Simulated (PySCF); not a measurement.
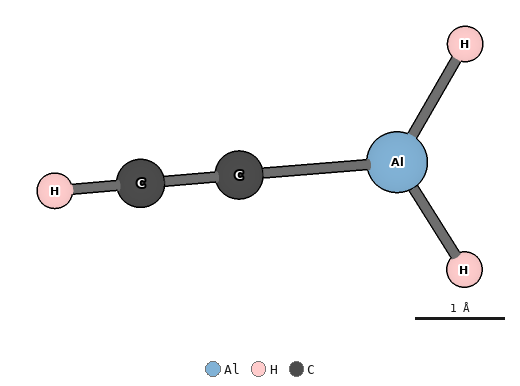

Fig. 1: The structure (ball-and-stick view, seen at a tilt). Sticks mark near contacts. Bond lengths as drawn: Al–C 1.94 Å, Al–H 1.55 Å, C–C 1.21 Å and C–H 1.06 Å.

**C2H3Al: property calculation**

The run: property calculation of C2H3Al (AlH2(CCH)), SMILES [H][Al]([H])[C]#C. Method and program: HF/cc-pVDZ, RHF (PySCF 2.14.0).

The geometry comes from this level: GFN2-xTB.

Input file (job.py)
```python
import numpy
from pyscf import gto, scf, lo

mol = gto.M(
    atom='geometry.xyz',
    max_memory=1860,
    verbose=4,
    basis='cc-pvdz',
    spin=0,
)

hf = mol.RHF()
hf.conv_tol = 1e-05
hf.kernel()

e_final = hf.e_tot
print('E(%s) = %.9f' % ('HF', e_final))
hf.analyze()
quad = hf.quad_moment()
occ = hf.mo_coeff[:, hf.mo_occ > 0]
iaos = lo.vec_lowdin(lo.iao.iao(mol, occ), hf.get_ovlp())
c = iaos.T @ hf.get_ovlp() @ occ
pop_iao, q_iao = scf.hf.mulliken_pop(lo.iao.reference_mol(mol), (c * hf.mo_occ[hf.mo_occ > 0]) @ c.T, numpy.eye(c.shape[0]), verbose=0)
print('IAO charges', numpy.round(q_iao, 4))
```

File geometry.xyz
```
6

Al     0.636700     1.104060     0.008270
H      2.184640     1.168380     0.055200
H     -0.074300     2.481620    -0.025410
C     -0.337220    -0.577860    -0.007010
C     -0.942540    -1.629920    -0.012640
H     -1.467290    -2.546290    -0.018410
```

Launched with:
```bash
OMP_NUM_THREADS=1 python job.py
```

What the program printed
```
PySCF version 2.14.0

[INPUT] num. atoms = 6
[INPUT] num. electrons = 28
[INPUT] charge = 0
[INPUT] spin (= nelec alpha-beta = 2S) = 0
[INPUT] symmetry False subgroup None
[INPUT] Mole.unit = angstrom
[INPUT] Symbol           X                Y                Z      unit          X                Y                Z       unit  Magmom
[INPUT]  1 Al     0.636700000000   1.104060000000   0.008270000000 AA    1.203188623511   2.086371025087   0.015628035050 Bohr   0.0
[INPUT]  2 H      2.184640000000   1.168380000000   0.055200000000 AA    4.128371280770   2.207918209419   0.104312882076 Bohr   0.0
[INPUT]  3 H     -0.074300000000   2.481620000000  -0.025410000000 AA   -0.140406651055   4.689582145243  -0.048017940825 Bohr   0.0
[INPUT]  4 C     -0.337220000000  -0.577860000000  -0.007010000000 AA   -0.637253443726  -1.091997138341  -0.013246980133 Bohr   0.0
[INPUT]  5 C     -0.942540000000  -1.629920000000  -0.012640000000 AA   -1.781142461448  -3.080102404951  -0.023886138215 Bohr   0.0
[INPUT]  6 H     -1.467290000000  -2.546290000000  -0.018410000000 AA   -2.772776245313  -4.811790733719  -0.034789857953 Bohr   0.0

nuclear repulsion = 68.9039943818638
number of shells = 24
number of NR pGTOs = 114
number of NR cGTOs = 61
basis = cc-pvdz
ecp = {}

******** <class 'pyscf.scf.hf.RHF'> ********
method = RHF
initial guess = minao
damping factor = 0
level_shift factor = 0
DIIS = <class 'pyscf.scf.diis.CDIIS'>
diis_start_cycle = 1
diis_space = 8
diis_damp = 0
SCF conv_tol = 1e-05
SCF conv_tol_grad = None
SCF max_cycles = 50
direct_scf = True
direct_scf_tol = 1e-13
Set gradient conv threshold to 0.00316228
Initial guess from minao.
init E= -319.398698763297
  HOMO = -0.297071458719277  LUMO = -0.015545272170661  gap/eV = 7.66072
cycle= 1 E= -319.2999828189  delta_E= 0.0987  |g|= 0.278  |ddm|= 2.08
  HOMO = -0.389758732986599  LUMO = 0.0273674811126945  gap/eV = 11.35058
cycle= 2 E= -319.332689411796  delta_E= -0.0327  |g|= 0.0879  |ddm|= 0.518
  HOMO = -0.396293964753609  LUMO = 0.0324531043224878  gap/eV = 11.66680
cycle= 3 E= -319.33521655346  delta_E= -0.00253  |g|= 0.0545  |ddm|= 0.203
  HOMO = -0.392576419017741  LUMO = 0.0366443996085972  gap/eV = 11.67969
cycle= 4 E= -319.336064714011  delta_E= -0.000848  |g|= 0.00849  |ddm|= 0.0603
  HOMO = -0.391133143754304  LUMO = 0.0357808038344793  gap/eV = 11.61692
cycle= 5 E= -319.336090285037  delta_E= -2.56e-05  |g|= 0.00187  |ddm|= 0.0134
  HOMO = -0.391815336949855  LUMO = 0.0355950654802686  gap/eV = 11.63043
cycle= 6 E= -319.336092838834  delta_E= -2.55e-06  |g|= 0.000869  |ddm|= 0.00256
  HOMO = -0.391712798855919  LUMO = 0.0356155723423517  gap/eV = 11.62820
Extra cycle  E= -319.336093667868  delta_E= -8.29e-07  |g|= 0.000567  |ddm|= 0.00136
converged SCF energy = -319.336093667868
E(HF) = -319.336093668
**** SCF Summaries ****
Total Energy =                        -319.336093667867658
Nuclear Repulsion Energy =              68.903994381863754
One-electron Energy =                 -577.266541259152632
Two-electron Energy =                  189.026453209421220
Two-electron Coulomb Energy =          218.573205741560542
DFT Exchange-Correlation Energy =      -29.546752532139323
HOMO-LUMO gap [eV] =                    11.628197265974000
**** MO energy ****
MO #1   energy= -58.4899336141011  occ= 2
MO #2   energy= -11.2462761739657  occ= 2
MO #3   energy= -11.2179826736994  occ= 2
MO #4   energy= -4.90589003107443  occ= 2
MO #5   energy= -3.22119275386028  occ= 2
MO #6   energy= -3.21840918485139  occ= 2
MO #7   energy= -3.21831911732406  occ= 2
MO #8   energy= -1.01565748921203  occ= 2
MO #9   energy= -0.737858624094756 occ= 2
MO #10  energy= -0.610123846033197 occ= 2
MO #11  energy= -0.493973640694691 occ= 2
MO #12  energy= -0.439865020470377 occ= 2
MO #13  energy= -0.399480480349082 occ= 2
MO #14  energy= -0.391712798855919 occ= 2
MO #15  energy= 0.0356155723423517 occ= 0
MO #16  energy= 0.142898492958845  occ= 0
MO #17  energy= 0.145312509465064  occ= 0
MO #18  energy= 0.17165327238861   occ= 0
MO #19  energy= 0.198388021962594  occ= 0
MO #20  energy= 0.206853600077908  occ= 0
MO #21  energy= 0.227394359470873  occ= 0
MO #22  energy= 0.268485722644046  occ= 0
MO #23  energy= 0.367788630587207  occ= 0
MO #24  energy= 0.371125913252134  occ= 0
MO #25  energy= 0.397791502503285  occ= 0
MO #26  energy= 0.40144092871341   occ= 0
MO #27  energy= 0.50580423232161   occ= 0
MO #28  energy= 0.521360483593532  occ= 0
MO #29  energy= 0.526923273472418  occ= 0
MO #30  energy= 0.551795968962344  occ= 0
MO #31  energy= 0.699603296267162  occ= 0
MO #32  energy= 0.718952682914693  occ= 0
MO #33  energy= 0.718997792424157  occ= 0
MO #34  energy= 0.864107176005692  occ= 0
MO #35  energy= 0.89525108858021   occ= 0
MO #36  energy= 0.90502154657052   occ= 0
MO #37  energy= 0.910793696358284  occ= 0
MO #38  energy= 1.00735585331773   occ= 0
MO #39  energy= 1.11756867340264   occ= 0
MO #40  energy= 1.13867684877534   occ= 0
MO #41  energy= 1.26061963579636   occ= 0
MO #42  energy= 1.26736081936173   occ= 0
MO #43  energy= 1.35186244357044   occ= 0
MO #44  energy= 1.35700225545257   occ= 0
MO #45  energy= 1.36960505338603   occ= 0
MO #46  energy= 1.59751717987717   occ= 0
MO #47  energy= 1.65171497582501   occ= 0
MO #48  energy= 1.67635181947041   occ= 0
MO #49  energy= 1.68172163519895   occ= 0
MO #50  energy= 1.68371035863139   occ= 0
MO #51  energy= 1.75517293075855   occ= 0
MO #52  energy= 1.83753118131676   occ= 0
MO #53  energy= 1.88435631652434   occ= 0
MO #54  energy= 1.91321695986473   occ= 0
MO #55  energy= 2.0670320388048    occ= 0
MO #56  energy= 2.1581965552104    occ= 0
MO #57  energy= 2.27011677783161   occ= 0
MO #58  energy= 2.48442586941499   occ= 0
MO #59  energy= 2.51685674324358   occ= 0
MO #60  energy= 2.6994602140354    occ= 0
MO #61  energy= 3.4630639148046    occ= 0
 ** Mulliken pop on meta-lowdin orthogonal AOs  **
 ** Mulliken pop  **
pop of  0 Al 1s           1.99999
pop of  0 Al 2s           1.99966
pop of  0 Al 3s           0.88505
pop of  0 Al 4s           0.00519
pop of  0 Al 2px          1.99999
pop of  0 Al 2py          1.99999
pop of  0 Al 2pz          1.99999
pop of  0 Al 3px          0.69465
pop of  0 Al 3py          0.62607
pop of  0 Al 3pz          0.05770
pop of  0 Al 4px          0.01111
pop of  0 Al 4py          0.01082
pop of  0 Al 4pz          0.00002
pop of  0 Al 3dxy         0.00969
pop of  0 Al 3dyz         0.00149
pop of  0 Al 3dz^2        0.00222
pop of  0 Al 3dxz         0.00051
pop of  0 Al 3dx2-y2      0.00880
pop of  1 H 1s            1.18053
pop of  1 H 2s            0.00070
pop of  1 H 2px           0.00468
pop of  1 H 2py           0.00017
pop of  1 H 2pz           0.00001
pop of  2 H 1s            1.18036
pop of  2 H 2s            0.00070
pop of  2 H 2px           0.00110
pop of  2 H 2py           0.00374
pop of  2 H 2pz           0.00001
pop of  3 C 1s            1.99999
pop of  3 C 2s            1.11067
pop of  3 C 3s            0.00625
pop of  3 C 2px           1.03302
pop of  3 C 2py           1.17831
pop of  3 C 2pz           0.99741
pop of  3 C 3px           0.00293
pop of  3 C 3py           0.00422
pop of  3 C 3pz           0.00180
pop of  3 C 3dxy          0.00315
pop of  3 C 3dyz          0.00088
pop of  3 C 3dz^2         0.00108
pop of  3 C 3dxz          0.00029
pop of  3 C 3dx2-y2       0.00205
pop of  4 C 1s            1.99998
pop of  4 C 2s            1.00195
pop of  4 C 3s            0.00655
pop of  4 C 2px           1.04386
pop of  4 C 2py           1.12250
pop of  4 C 2pz           0.93810
pop of  4 C 3px           0.00344
pop of  4 C 3py           0.00787
pop of  4 C 3pz           0.00089
pop of  4 C 3dxy          0.00267
pop of  4 C 3dyz          0.00117
pop of  4 C 3dz^2         0.00103
pop of  4 C 3dxz          0.00039
pop of  4 C 3dx2-y2       0.00198
pop of  5 H 1s            0.82375
pop of  5 H 2s            0.01399
pop of  5 H 2px           0.00079
pop of  5 H 2py           0.00207
pop of  5 H 2pz           0.00013
 ** Mulliken atomic charges  **
charge of    0Al =      0.68709
charge of    1H =     -0.18608
charge of    2H =     -0.18590
charge of    3C =     -0.34202
charge of    4C =     -0.13236
charge of    5H =      0.15929
Dipole moment(X, Y, Z, Debye): -0.35390, -0.61751, -0.00213
Traceless quadrupole moment (Debye*A):

IAO charges [ 0.895  -0.2532 -0.253  -0.4151 -0.173   0.1993]
```

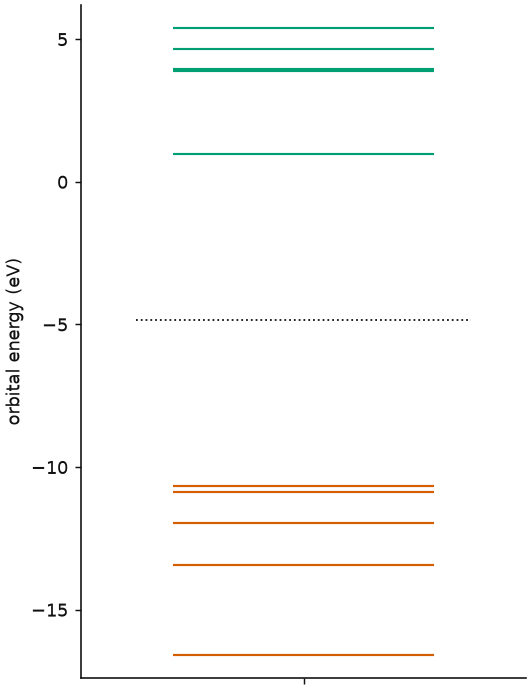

Fig. 2: Orbital energies near the frontier; the dotted line parts filled from empty levels, and levels within 0.02 eV of each other stand side by side. Highest filled −10.66 eV, lowest empty 0.97 eV, 11.63 eV apart.

Results in brief

| quantity | value |
| --- | --- |
| outcome | converged |
| total energy | −319.336094 hartree |
| basis functions | 61 |
| HOMO | −10.66 eV |
| LUMO | 0.97 eV |
| dipole moment | 0.71 D |
| hardware | 1 thread of Arm Neoverse V2, 24 GiB of memory available, shared host |
| wall time | 0.93 s |
| peak memory | 0.13 GiB |
